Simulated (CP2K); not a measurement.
# GFN0-xTB run of CH4MoO4 (SMILES C[O][Mo](=[O])(=[O])[OH])

What is the energy difference between two shapes of CH4MoO4 at GFN0-xTB? 

The calculation is run with CP2K 2026.2.

3 further runs of the same task are left out: 1 that didn't finish, 2 set aside as unsound or not needed.

### 1 The molecule

CH4MoO4 has 10 atoms, charge 0, and is taken as a singlet. SMILES: `C[O][Mo](=[O])(=[O])[OH]`. Geometry: a rough force-field guess. This is one conformer, not always the lowest.

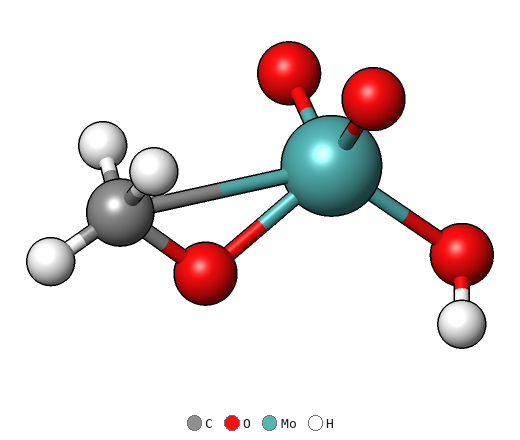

Viewed from a chosen angle; carbon grey, oxygen red, molybdenum teal, hydrogen white.

### 2 Energy and forces at GFN0-xTB

File gas.inp:

```
&GLOBAL
  PROJECT gas
  RUN_TYPE ENERGY_FORCE
  PRINT_LEVEL MEDIUM
&END GLOBAL

&FORCE_EVAL
  METHOD QUICKSTEP
  &DFT
    &QS
      METHOD XTB
      EPS_DEFAULT 1.0E-10
      &XTB
        GFN_TYPE 0
        CHECK_ATOMIC_CHARGES F
      &END XTB
    &END QS
    &POISSON
      PERIODIC NONE
      POISSON_SOLVER ANALYTIC
    &END POISSON
    ! self-consistent field
    &SCF
      SCF_GUESS ATOMIC
      EPS_SCF 1.0E-06
      MAX_SCF 150
      ADDED_MOS 8
      &DIAGONALIZATION
        ALGORITHM STANDARD
      &END DIAGONALIZATION
      &MIXING
        METHOD DIRECT_P_MIXING
        ALPHA 0.4
      &END MIXING
      &SMEAR ON
        METHOD FERMI_DIRAC
        ELECTRONIC_TEMPERATURE [K] 300
      &END SMEAR
    &END SCF
    &PRINT
      &MOMENTS
        PERIODIC F
        REFERENCE COM
        MAX_MOMENT 1
      &END MOMENTS
      &MO ON
        ENERGIES T
        OCCUPATION_NUMBERS T
        NDIGITS 6
        &EACH
          QS_SCF 0
        &END EACH
        ADD_LAST NUMERIC
      &END MO
      &HIRSHFELD OFF
      &END HIRSHFELD
    &END PRINT
  &END DFT
  &SUBSYS
    ! box in angstrom
    &CELL
      ABC 19.3 20.3 19.7
      PERIODIC NONE
    &END CELL
    &COORD
      C      9.017100     8.761650    11.075750
      O     10.040000     9.549950    10.581650
      Mo     9.171800    10.963150     9.361150
      O      8.424800    10.163350     7.986450
      O      8.017100    11.947850    10.306050
      O     10.665100    12.191950     8.646050
      H      9.374700     7.990350    11.713550
      H      8.445000     8.389150    10.205550
      H      8.301600     9.478250    11.698950
      H     11.282900    12.309650     9.435350
    &END COORD
  &END SUBSYS
  &PRINT
    &FORCES ON
    &END FORCES
  &END PRINT
&END FORCE_EVAL
```

Launch:

```sh
$ OMP_NUM_THREADS=1 cp2k.psmp gas.inp > gas.out
```

The program printed:

```text
CP2K| version string:                                       CP2K version 2026.2
[...]
 GLOBAL| Method name                                                        CP2K
[...]
 GLOBAL| Run type                                                   ENERGY_FORCE
[...]
                             - Atoms:                                         10
[...]
                             - Spherical basis functions:                     37
[...]
 Number of electrons:                                                         38
[...]
  Fermi energy:                                                -0.31886292306965
[...]
 TB_DIPOLE| Moment [Debye]          3.74915635      -1.40728787       1.45886559
 TB_DIPOLE| Derivative [a.u.]       0.00000000       0.00000000       0.00000000
[...]
 ENERGY| Total FORCE_EVAL ( QS ) energy [hartree]            -19.732983397571523
 FORCES| Atomic forces [hartree/bohr]
 FORCES|   Atom     x               y               z               |f|
 FORCES|      1 -4.63251360E-02  3.71324198E-02  5.30124481E-03   5.96065266E-02
 FORCES|      2  9.63908598E-03  3.50822637E-02 -2.57144553E-02   4.45523335E-02
 FORCES|      3 -1.49621827E-02  7.97269345E-03 -6.81704974E-03   1.82730107E-02
 FORCES|      4  1.97185845E-02  1.99726019E-02  3.54236210E-02   4.51946936E-02
 FORCES|      5  3.19637436E-02 -2.78961451E-02 -2.38512774E-02   4.86699009E-02
 FORCES|      6 -1.32450437E-03 -1.69165690E-02  3.75384036E-02   4.11953440E-02
 FORCES|      7  5.23276621E-03 -1.74582616E-02  1.11160008E-02   2.13480260E-02
 FORCES|      8 -2.85694550E-03 -8.11709484E-03  9.10769592E-03   1.25299438E-02
 FORCES|      9  1.80499045E-02 -2.86514076E-02 -1.55342340E-02   3.72560684E-02
 FORCES|     10 -1.91353163E-02 -1.12050072E-03 -2.65699497E-02   3.27624492E-02
 FORCES| Sum     1.70002901E-16 -5.98479599E-17  7.28583860E-17
 FORCES| Total atomic force                                       1.94399354E-16
[...]
```

Run time: 0.95 s. Hardware: 1 thread of Intel Xeon 6975P-C (Granite Rapids), shared host; peak memory 0.19 GiB.

### 3 The distorted shape

File calc.inp:

```
&FORCE_EVAL
   METHOD QS
   &DFT
      &QS
         METHOD XTB
         EPS_DEFAULT 1.0E-10
         &XTB
            GFN_TYPE 0
            CHECK_ATOMIC_CHARGES F
         &END
      &END
      &POISSON
         PERIODIC NONE
         POISSON_SOLVER ANALYTIC
      &END
      ! self-consistent field
      &SCF
         SCF_GUESS ATOMIC
         EPS_SCF 1.0E-06
         MAX_SCF 150
         ADDED_MOS 8
         &DIAGONALIZATION
            ALGORITHM STANDARD
         &END
         &MIXING
            METHOD DIRECT_P_MIXING
            ALPHA 0.4
         &END
         &SMEAR ON
            METHOD FERMI_DIRAC
            ELECTRONIC_TEMPERATURE [K] 300
         &END
      &END
      ! extra output
      &PRINT
         &MOMENTS
            PERIODIC F
            REFERENCE COM
            MAX_MOMENT 1
         &END
         &MO ON
            ENERGIES T
            OCCUPATION_NUMBERS T
            NDIGITS 6
            &EACH
               QS_SCF 0
            &END
            ADD_LAST NUMERIC
         &END
         &HIRSHFELD OFF
         &END
      &END
   &END
   ! atoms, cell and kinds
   &SUBSYS
      ! vacuum box
      &CELL
         ABC 19.3 20.2 19.7
         PERIODIC NONE
      &END
      &COORD
         C      8.998235     8.941330    10.976280
         O     10.026667     9.337374    10.550626
         Mo     9.171751    10.898086     9.402492
         O      8.294246    10.147990     8.002907
         O      7.996937    11.919196    10.399454
         O     10.566165    12.112540     8.587032
         H      9.286173     8.014354    11.686187
         H      8.452233     8.273013    10.328354
         H      8.162555     9.354306    11.697092
         H     11.303063    12.185646     9.446450
      &END
   &END
   ! extra output
   &PRINT
      &FORCES ON
      &END
   &END
&END

&GLOBAL
   PROJECT calc
   RUN_TYPE ENERGY_FORCE
   PRINT_LEVEL MEDIUM
&END
```

Launch:

```sh
$ OMP_NUM_THREADS=1 cp2k.psmp -i calc.inp > calc.out 2>&1
```

The program printed:

```text
CP2K| version string:                                       CP2K version 2026.2
[...]
 GLOBAL| Method name                                                        CP2K
[...]
 GLOBAL| Run type                                                   ENERGY_FORCE
[...]
                             - Atoms:                                         10
[...]
                             - Spherical basis functions:                     37
[...]
 Number of electrons:                                                         38
[...]
  Fermi energy:                                                -0.31634492524283
[...]
 TB_DIPOLE| Moment [Debye]          6.42155198      -0.33342519       1.00499205
 TB_DIPOLE| Derivative [a.u.]       0.00000000       0.00000000       0.00000000
[...]
 ENERGY| Total FORCE_EVAL ( QS ) energy [hartree]            -19.648764732212140
 FORCES| Atomic forces [hartree/bohr]
 FORCES|   Atom     x               y               z               |f|
 FORCES|      1 -1.55951088E-01 -1.33292773E-01  1.17155068E-01   2.36247784E-01
 FORCES|      2  1.49409675E-01  1.28516416E-01 -8.63788888E-02   2.15176748E-01
 FORCES|      3 -2.82494175E-02  7.15730023E-03 -1.47842229E-02   3.26776649E-02
 FORCES|      4  2.78770612E-02  2.17586167E-02  4.20778756E-02   5.49646755E-02
 FORCES|      5  3.51209630E-02 -2.94899837E-02 -2.61626310E-02   5.27979587E-02
 FORCES|      6  1.69400786E-02 -1.70910281E-02  5.79628087E-02   6.27595148E-02
 FORCES|      7 -6.18076830E-03  1.27414276E-02  5.48736260E-03   1.51873968E-02
 FORCES|      8 -2.77624644E-02 -4.23405985E-03 -2.94280606E-02   4.06779111E-02
 FORCES|      9  2.65755980E-02  1.60458340E-02 -2.10300368E-02   3.74965818E-02
 FORCES|     10 -3.77796376E-02 -2.11175004E-03 -4.48992747E-02   5.87171642E-02
 FORCES| Sum     1.24900090E-16  3.77302356E-17  2.42861287E-16
 FORCES| Total atomic force                                       2.75690420E-16
[...]
```

Wall time 0.99 s (1 thread of Intel Xeon 6975P-C (Granite Rapids), shared host); peak memory 0.19 GiB.

### 4 Summary of results

Level: GFN0-xTB.

| quantity | value |
| --- | --- |
| first shape: total energy | -19.73298 Eh |
| first shape: dipole moment (from atomic charges alone) | 4.26 D |
| first shape: HOMO energy | -11.30 eV |
| first shape: LUMO energy | -7.80 eV |
| first shape: HOMO–LUMO gap | 3.50 eV |
| first shape: dispersion energy | -6.56 kJ/mol |
| first shape: largest force on an atom | 3.065 eV/Å |
| distorted shape: total energy | -19.64876 Eh |
| distorted shape: dipole moment (from atomic charges alone) | 6.51 D |
| distorted shape: HOMO energy | -10.69 eV |
| distorted shape: LUMO energy | -7.73 eV |
| distorted shape: HOMO–LUMO gap | 2.96 eV |
| distorted shape: dispersion energy | -6.74 kJ/mol |
| distorted shape: largest force on an atom | 12.148 eV/Å |
| energy change with the atoms displaced | 2.292 eV |

In words: With the atoms displaced the energy rises by 2.29 eV (221 kJ/mol). The first shape isn't relaxed at this level, so the change isn't measured from a minimum. The largest force (first shape) is 3.07 eV/Å: the shape isn't a stationary point for this species at this level. The dipole (first shape) comes from point charges on the atoms alone, without atomic dipoles, so it is partial. The dipole (distorted shape) comes from point charges on the atoms alone, without atomic dipoles, so it is partial.
